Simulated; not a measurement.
Run report: Nb3Cl, single-point calculation

The run: single-point calculation of Nb3Cl (Pm-3m, 4 atoms in the cell). Method and program: DFT PBE, scalar-relativistic, plane waves, PAW, spin-polarised.

The structure was made by swapping elements on the sites of another compound; it need not be a known phase. It belongs to a series of runs on one base structure; here: anti-ReO3 type (Pm-3m, No. 221). Figures and captions count atoms from 1; the log counts them from 0 in places.

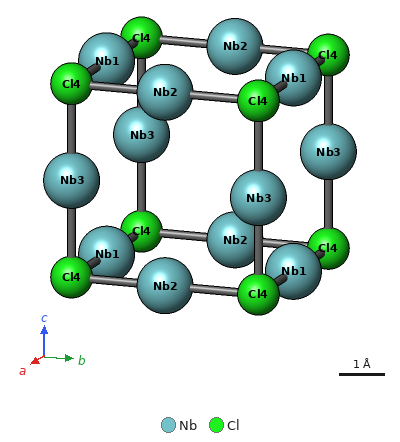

**Figure 1.** The structure (ball-and-stick view of the cell of the calculation, seen slightly off an axis; atoms are numbered from 1 in the order of the input). Near neighbours in the crystal (not all of them lie inside the picture): Nb has 2 Cl at 2.26 Å; Cl has 6 Nb at 2.26 Å.

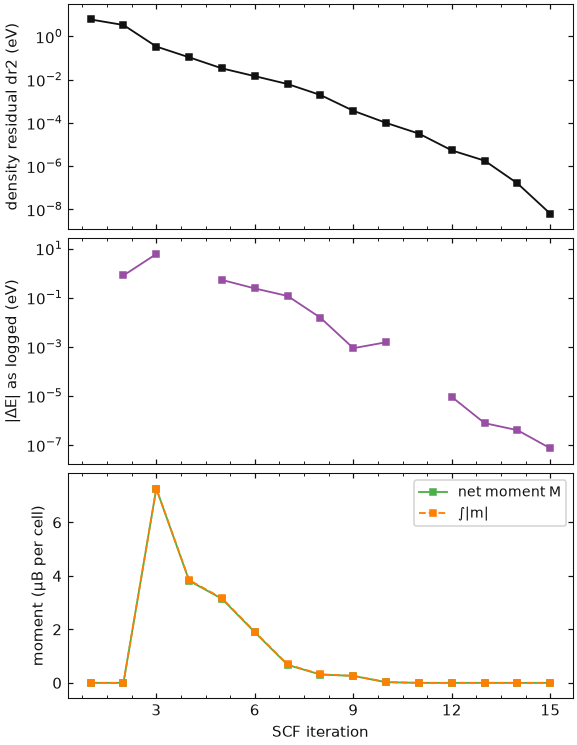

**Figure 2.** Convergence of the self-consistent field: density residual dr2, size of the energy change and magnetic moment against the SCF iteration. The residual falls at every step. The net moment starts and ends at 0.0 μB per cell, with excursions between 0.0 and 7.3 on the way, and ∫|m| falls to zero.

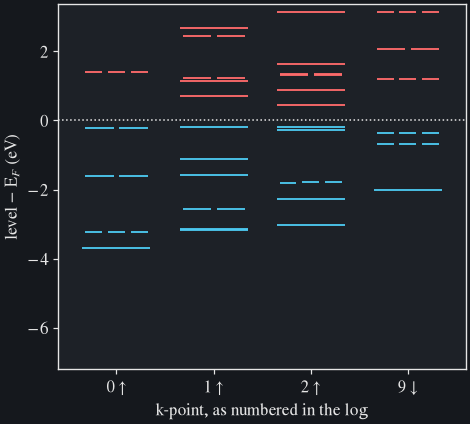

**Figure 3.** Kohn–Sham levels near the Fermi level (dotted) at the few k-points that the log prints; levels within 0.02 eV of each other stand side by side. The system is metallic on the full mesh.

These pictures come from the run below.

The input:
```yaml
crystal:
  lattice:
    - [4.5278589554, 0.0, 0.0]
    - [0.0, 4.5278589554, 0.0]
    - [0.0, 0.0, 4.5278589554]
  atoms:
    - { symbol: Nb, position: [0.5, 0.0, 0.0] }
    - { symbol: Nb, position: [0.0, 0.5, 0.0] }
    - { symbol: Nb, position: [0.0, 0.0, 0.5] }
    - { symbol: Cl, position: [0.0, 0.0, 0.0] }
basis:
  ecutwfc: 420
kpoints:
  mp_grid: { grid: [4, 4, 4] }
hamiltonian:
  xc: pbe
scf:
  occupations: { method: gaussian, width: 0.1 }
  lower_state_search: "off"
output:
  forces: true
  stress: true
  eigenvalues: true
  populations: true
magnetization:
  spin_polarized: true
```

Command:
```bash
dft run input.yaml --threads 1 --pin off --max-ram 2560MiB --backend cpu --events-out ev --progress --plain --runs-dir out
```

Output:
```
band count auto-derived: 32 (N_el = 46.0; filled up to band 23; 28 by the electrons, moments and atoms)
Engine: dft, x86_64-unknown-linux-gnu
Pseudopotentials: kind: paw
Pseudopotential: Nb, paw, valence charge 13, recommended cutoff 420 eV (normal), Nb.paw
Pseudopotential: Cl, paw, valence charge 7, recommended cutoff 420 eV (normal), Cl.paw
Functional definition: PBE
  parameter kappa = 0.804
  parameter beta = 0.06672455060314922
  exchange = pbe_x(kappa = kappa, mu = beta*pi^2/3)
  correlation = pbe_c(beta = beta)
Crystal: 4 atoms, lattice volume = 92.828 Å³
Basis set: ecut = 420 eV, 1839 PW (Γ), exchange–correlation on 64×64×64 points (8 copies of the dense FFT grid, shifted against one another)
Bands: 32, of which v1, the nominal top of the filled ones, is band 23 counted from 1 (22 counted from 0)
Symmetry: 48 space group operations
Space group: Pm-3m (ITA 221), of the structure as read, at distance tolerance 4.5e-5 Å
k-points: 10 of 64
Non-local potential: Nb, projectors of the file, l = 0: 3, l = 1: 2, l = 2: 2, l = 3: 1
Non-local potential: Cl, projectors of the file, l = 0: 2, l = 1: 2, l = 2: 2
PAW form: soft (Blöchl's): semilocal exchange-correlation on the pseudo side does not see the compensation charge
PAW one-centre angular grid: Nb, 590 points (default); XC on 64 Gauss nodes
PAW one-centre angular grid: Cl, 110 points (default); XC on 64 Gauss nodes
Initial density: superposition of atomic densities (chi_scale 0.1, normalization cell, long waves kept (reshape's long-wave potential 0.01 eV rms))
Initial wavefunctions: pseudopotential atomic-orbital guess
Functional: x = pbe(κ = 0.804, μ = 0.2195149727645171), c = pbe(β = 0.06672455060314922)
SCF iter   1: F=—  HF=-14732.169604 eV  |F-HF|=—  |Δ(HF+E_count)|=         —  Δρ=2.84e-2 (↑2.84e-2 ↓2.84e-2)  dr2=6.07e0  dr2_m=0.00e0  M=0.000 μB ∫|m|=0.000 μB  β_m=0.30  ethr=3.10e-3  ⟨swp⟩=6.2  Hψ=1415  notcnv=0
preconditioner: auto → Kerker (q_TF=auto, 2.427 Å⁻¹)  [metal: Δε(μ)=0.059 eV  Ē_g=5.889 eV  σ=0.100 eV  W_gap=0.30  n_scr=26 (ndim 8)  ℏωp=17.5 eV  f_vac=0.019  D(μ)=10.15/eV (n_scr^D=146)]
spin=Collinear: Kerker preconditioning applied to the charge; magnetization (m = ρ↑ − ρ↓) channel mixes plain (no charge-response kernel on spin).
SCF iter   2: F=—  HF=-14731.369033 eV  |F-HF|=—  |Δ(HF+E_count)|=   8.01e-1  Δρ=2.07e-2 (↑2.07e-2 ↓2.07e-2)  dr2=3.37e0  dr2_m=0.00e0  M=0.000 μB ∫|m|=0.000 μB  β_m=0.65  ethr=3.10e-3  ⟨swp⟩=2.0  Hψ=465  notcnv=0  defer=15
SCF iter   3: F=—  HF=-14725.396419 eV  |F-HF|=—  |Δ(HF+E_count)|=    5.97e0  Δρ=6.01e-2 (↑6.01e-2 ↓5.30e-2)  dr2=3.40e-1  dr2_m=2.63e0  M=7.263 μB ∫|m|=7.263 μB  ethr=3.10e-3  ⟨swp⟩=2.7  Hψ=513  notcnv=0  defer=15
Mixer restart at iter 3: flushing history
SCF iter   4: F=—  HF=-14729.559244 eV  |F-HF|=—  |Δ(HF+E_count)|=         —  Δρ=2.70e-2 (↑2.67e-2 ↓2.70e-2)  dr2=1.08e-1  dr2_m=5.74e-1  M=3.816 μB ∫|m|=3.840 μB  β_m=0.65  ethr=7.39e-4  ⟨swp⟩=4.0  Hψ=1552  notcnv=0  defer=44
SCF iter   5: F=—  HF=-14730.085525 eV  |F-HF|=—  |Δ(HF+E_count)|=   5.26e-1  Δρ=1.48e-2 (↑1.48e-2 ↓1.36e-2)  dr2=3.32e-2  dr2_m=1.68e-1  M=3.142 μB ∫|m|=3.165 μB  β_m=0.82  ethr=2.34e-4  ⟨swp⟩=1.9  Hψ=990  notcnv=0  defer=39
SCF iter   6: F=—  HF=-14730.322945 eV  |F-HF|=—  |Δ(HF+E_count)|=   2.37e-1  Δρ=6.98e-3 (↑6.86e-3 ↓6.98e-3)  dr2=1.45e-2  dr2_m=3.69e-2  M=1.890 μB ∫|m|=1.907 μB  β_m=0.91  ethr=7.22e-5  ⟨swp⟩=2.5  Hψ=1054  notcnv=0  defer=39
SCF iter   7: F=—  HF=-14730.440394 eV  |F-HF|=—  |Δ(HF+E_count)|=   1.17e-1  Δρ=3.87e-3 (↑2.94e-3 ↓3.87e-3)  dr2=6.27e-3  dr2_m=8.33e-3  M=0.670 μB ∫|m|=0.687 μB  β_m=0.96  ethr=3.14e-5  ⟨swp⟩=2.2  Hψ=1219  notcnv=0  defer=42
SCF iter   8: F=—  HF=-14730.455549 eV  |F-HF|=—  |Δ(HF+E_count)|=   1.52e-2  Δρ=1.23e-3 (↑1.19e-3 ↓1.23e-3)  dr2=1.95e-3  dr2_m=9.17e-4  M=0.310 μB ∫|m|=0.317 μB  β_m=0.95  ethr=1.36e-5  ⟨swp⟩=2.0  Hψ=1072  notcnv=0  defer=42
SCF iter   9: F=—  HF=-14730.456426 eV  |F-HF|=—  |Δ(HF+E_count)|=   8.77e-4  Δρ=9.05e-4 (↑7.37e-4 ↓9.05e-4)  dr2=3.63e-4  dr2_m=4.95e-4  M=0.260 μB ∫|m|=0.263 μB  β_m=0.98  ethr=4.24e-6  ⟨swp⟩=2.5  Hψ=940  notcnv=0  defer=36
SCF iter  10: F=—  HF=-14730.457954 eV  |F-HF|=—  |Δ(HF+E_count)|=   1.53e-3  Δρ=5.95e-4 (↑5.91e-4 ↓5.95e-4)  dr2=1.00e-4  dr2_m=2.49e-4  M=0.023 μB ∫|m|=0.033 μB  β_m=0.99  ethr=7.90e-7  ⟨swp⟩=2.5  Hψ=1105  notcnv=0  defer=36
Mixer restart at iter 10: flushing history
SCF iter  11: F=—  HF=-14730.458373 eV  |F-HF|=—  |Δ(HF+E_count)|=         —  Δρ=7.47e-5 (↑7.47e-5 ↓7.47e-5)  dr2=3.18e-5  dr2_m=0.00e0  M=0.000 μB ∫|m|=0.000 μB  β_m=0.99  ethr=2.18e-7  ⟨swp⟩=5.2  Hψ=931  notcnv=0  defer=6
SCF iter  12: F=—  HF=-14730.458382 eV  |F-HF|=—  |Δ(HF+E_count)|=   9.09e-6  Δρ=2.38e-5 (↑2.38e-5 ↓2.38e-5)  dr2=5.34e-6  dr2_m=0.00e0  M=0.000 μB ∫|m|=0.000 μB  β_m=0.99  ethr=6.92e-8  ⟨swp⟩=2.6  Hψ=554  notcnv=0  defer=6
SCF iter  13: F=—  HF=-14730.458382 eV  |F-HF|=—  |Δ(HF+E_count)|=   7.78e-7  Δρ=1.29e-5 (↑1.29e-5 ↓1.29e-5)  dr2=1.79e-6  dr2_m=0.00e0  M=0.000 μB ∫|m|=0.000 μB  β_m=1.00  ethr=1.16e-8  ⟨swp⟩=2.3  Hψ=427  notcnv=0  defer=6
SCF iter  14: F=—  HF=-14730.458383 eV  |F-HF|=—  |Δ(HF+E_count)|=   4.03e-7  Δρ=4.44e-6 (↑4.44e-6 ↓4.44e-6)  dr2=1.59e-7  dr2_m=0.00e0  M=0.000 μB ∫|m|=0.000 μB  β_m=1.00  ethr=3.90e-9  ⟨swp⟩=2.0  Hψ=367  notcnv=0  defer=6
SCF iter  15: F=-14730.458383 eV  HF=-14730.458383 eV  |F-HF|=1.26e-9  |Δ(HF+E_count)|=   7.37e-8  Δρ=9.93e-7 (↑9.93e-7 ↓9.93e-7)  dr2=6.27e-9  dr2_m=0.00e0  M=0.000 μB ∫|m|=0.000 μB  ethr=2.17e-10  ⟨swp⟩=8.6  Hψ=1141  notcnv=0
SCF 1 converged in 15 iterations: F = -14730.458383 eV  dr2 = 6.27e-9
  greatest PAW one-centre occupation: 0.998 electrons in one spin orbital (limit 2), on the Nb atom at site 1 (counted from 0), in its partial waves of l = 0
SCF converged after 15 iterations
Magnetization: 0.0000 μB (23.0000 up, 23.0000 down)
Absolute magnetization: 0.0000 μB (∫|ρ↑−ρ↓|)
Spin contamination: 0.0000 ħ² per cell (⟨S²⟩ above its minimum at these occupations)
Per-site moments (μB) at R_I (Å): [(0.0, 0.9338709095512501), (0.0, 0.9338709095512501), (0.0, 0.9338709095512501), (0.0, 0.9338709095512501)]
Free energy (F): -14730.458383 eV
Harris-Foulkes:  -14730.458383 eV  (|F-HF|=1.26e-9)
Internal energy: -14730.425759 eV  (E = F + TS)
E sigma→0 (E₀):  -14730.442071 eV
Entropy (-TS):   -0.032624 eV (-8.156 meV/atom)
Fermi energy:    11.433839 eV
--- Per-component energies (eV) ---
  E_band       = -479.531737
  E_kinetic    = 1349.827378
  E_local      = -3716.370099  (includes V_loc(G=0)·N_el)
  E_nonlocal   = 392.759899
  E_hartree    = 1286.465411
  E_xc         = -630.686446
  E_vxc        = -757.260591  (∫ρ·V_xc dr)
  E_paw        = -9881.420252  (= ΣΔE_a)
  E_vpaw       = -321.419111  (= ΣTr[D̂ρ^β])
  E_aug_tail   = 0.000106  (compensation charges beyond the density's cutoff)
  E_ewald      = -3531.001756
  E_smearing   = -0.032624  (= −TS)
  E_closure    = 0.000000  (closes the sum)
  Σ components = -14730.458383   (vs F -14730.458383, Δ=0.00e0)
--- Forces (eV/Å), atoms counted from 1 ---
  atom   1  Nb     0.00000000    -0.00000000     0.00000000
  atom   2  Nb     0.00000000     0.00000000    -0.00000000
  atom   3  Nb     0.00000000     0.00000000     0.00000000
  atom   4  Cl    -0.00000000    -0.00000000    -0.00000000
  max |Σ_I F_I| component: 4.31e-29 eV/Å
--- Stress (GPa, compression-positive) ---
        2.815999       0.000000       0.000000
        0.000000       2.815999       0.000000
        0.000000       0.000000       2.815999
  P = ⅓ Tr σ = 2.8160 GPa (28.160 kbar)
--- Band table (eV; the first three rows and the last of 20) ---
  k-point 0 ↑: bands = ["-43.7215", "-43.6242", "-43.6242", "-20.2545", "-20.2545", "-20.2545", "-19.6179", "-19.6179", "-19.6179", "-19.5842", "-19.5842", "-19.5842", "-9.3675", "4.1013", "4.1013", "4.1013", "7.7470", "8.2016", "8.2016", "8.2016", "9.8242", "9.8242", "11.2105", "11.2105", "12.8430", "12.8430", "12.8430", "14.8090", "14.8467", "14.8467", "14.8467", "16.1795"]
  k-point 1 ↑: bands = ["-43.7090", "-43.6362", "-43.6241", "-20.2548", "-20.2311", "-20.2311", "-19.6430", "-19.6323", "-19.6323", "-19.6207", "-19.5950", "-19.5950", "-9.0254", "2.7311", "3.8939", "3.8939", "8.2638", "8.2940", "8.8624", "8.8624", "9.8669", "10.3249", "11.2331", "12.1379", "12.5750", "12.6727", "12.6727", "13.8761", "13.8761", "14.1179", "14.8482", "14.8510"]
  k-point 2 ↑: bands = ["-43.6891", "-43.6556", "-43.6241", "-20.2545", "-20.2057", "-20.2057", "-19.7007", "-19.6555", "-19.6555", "-19.6234", "-19.5993", "-19.5993", "-8.6510", "1.6202", "3.7185", "3.7185", "8.3949", "9.1666", "9.6290", "9.6466", "9.6466", "11.1559", "11.2392", "11.8768", "12.3100", "12.7544", "12.7544", "12.7833", "12.7833", "13.0830", "14.5697", "14.8496"]
  k-point 9 ↓: bands = ["-43.6553", "-43.6553", "-43.6553", "-20.9409", "-19.8633", "-19.8633", "-19.8370", "-19.8370", "-19.8370", "-19.4785", "-19.4785", "-19.4785", "-7.2259", "1.1136", "1.1136", "1.1136", "9.4100", "10.7612", "10.7612", "10.7612", "11.0797", "11.0797", "11.0797", "12.6443", "12.6443", "12.6443", "13.5179", "13.5179", "14.5655", "14.5655", "14.5655", "16.2517"]
--- Löwdin populations: 4 sites ---
  site symbol       q [e]    m [muB]
     0     Nb     13.0707     0.0000
     1     Nb     13.0707     0.0000
     2     Nb     13.0707     0.0000
     3     Cl      6.3144     0.0000
  spilling = 0.010292 (of n_electrons = 46.000000)
```

File populations.tsv:
```
# site	symbol	l	j	q_up	q_dn
# orbitals = lowdin
# n_electrons = 46.000000
# spilling = 0.010292
0	Nb	0_4S	-	0.974770	0.974770
0	Nb	0_5S	-	0.354963	0.354963
0	Nb	1_4P	-	2.993808	2.993808
0	Nb	2_4D	-	2.211826	2.211826
1	Nb	0_4S	-	0.974770	0.974770
1	Nb	0_5S	-	0.354963	0.354963
1	Nb	1_4P	-	2.993808	2.993808
1	Nb	2_4D	-	2.211826	2.211826
2	Nb	0_4S	-	0.974770	0.974770
2	Nb	0_5S	-	0.354963	0.354963
2	Nb	1_4P	-	2.993808	2.993808
2	Nb	2_4D	-	2.211826	2.211826
3	Cl	0_3S	-	0.787309	0.787309
3	Cl	1_3P	-	2.369866	2.369866
```

Key numbers:

- outcome: converged
- space group (tolerance 0.01 Å): Pm-3m (221)
- electrons treated: 46
- free energy: −14730.4584 eV
- Fermi energy: 11.434 eV
- gap on the k-point mesh: none (metallic)
- net moment of the cell: 0.00 μB
- integrated absolute moment: 0.00 μB
- pressure: 2.82 GPa
- largest force (length of the vector): under 0.001 eV/Å
- hardware: 1 thread of Intel Xeon (Sapphire Rapids), 176 GiB of memory available, shared host
- wall time: 3.8 s
- peak memory: 0.39 GiB

Remarks:

Warnings of the run: spin is on but no starting moments are given; the state was not tested for a lower one.
